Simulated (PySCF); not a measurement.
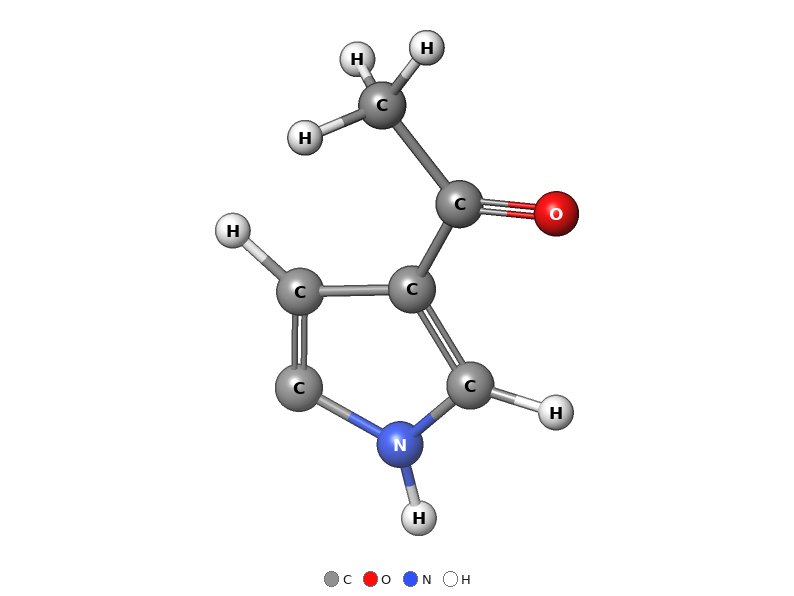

State: neutral, doublet. The computed structure is the end point of a GFN2-xTB optimisation. No frequency run is at hand to confirm it as a minimum. Properties computed with UKS B3LYP, pcH-1 on C H N O, non-relativistic (PySCF 2.14.0).

Question: Give the ⟨S²⟩ of the determinant at this level.

Answer: 0.758.

Question: What is the isotropic g value?

Answer: 2.00210.

Run time: the PySCF run behind this (14 atoms in its input) took 59 s on one thread of Arm Neoverse V1, with a peak memory of 0.96 GiB. The host was shared with other jobs, which can slow a run.
